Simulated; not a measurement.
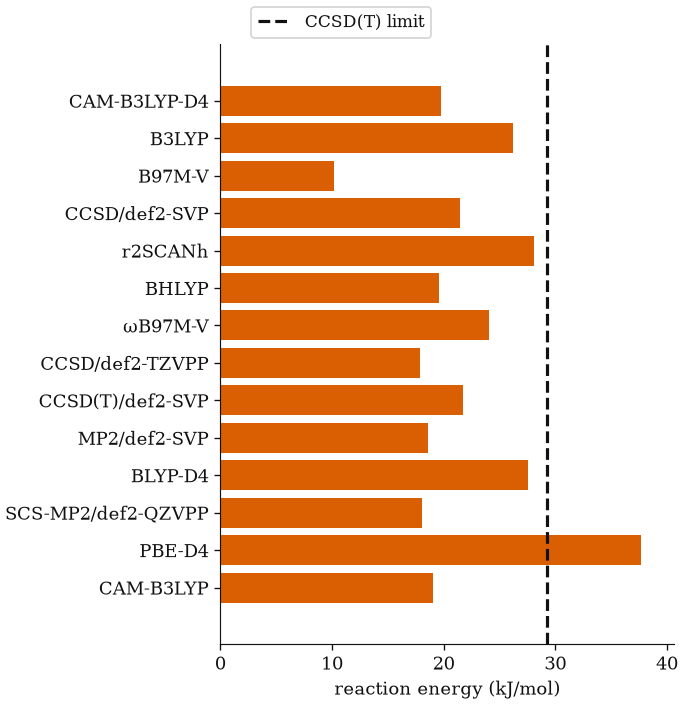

Electronic reaction energy of SnGeH₅F ([F][SnH2][GeH3]) + BH₃O (BO) → BGeH₅O (B[O][GeH3]) + SnH₃F ([F][SnH3]) (SMILES in brackets) at several levels (functionals in def2-TZVPP unless a basis is named), isolated molecules at PBE0-D4 triple-zeta geometries, minima by their frequencies, no zero-point or thermal terms. The line is frozen-core CCSD(T) at the basis limit (MP2 extrapolated from triple and quadruple zeta, plus CCSD(T) less MP2 in a smaller set). No dispersion term is added to B3LYP, r2SCANh, BHLYP and CAM-B3LYP. The distance of CCSD/def2-SVP, CCSD/def2-TZVPP, CCSD(T)/def2-SVP, MP2/def2-SVP and SCS-MP2/def2-QZVPP to the limit includes basis error. Core potentials past Kr. The limit lies 10.9 kJ/mol from CCSD(T)/def2-TZVPP, so the line itself is uncertain by a part of that.

What range do the values span, the line included?

Answer. From 10.2 kJ/mol (B97M-V) to 37.7 kJ/mol (PBE-D4).

What do zero-point energy and temperature add?

Answer. Zero-point change −8.5 kJ/mol; at 298.15 K and 1 bar the CCSD(T) limit plus thermal terms gives an enthalpy of reaction of 18.9 and a free energy of 23.8 kJ/mol (harmonic PBE0-D4 modes, ideal gas).

Known limits of this run: no scalar relativity up to krypton; outer-core shells are correlated without core-valence functions, which makes the correlated values less sure; spin-orbit coupling is left out, and with Sn it can shift these values.
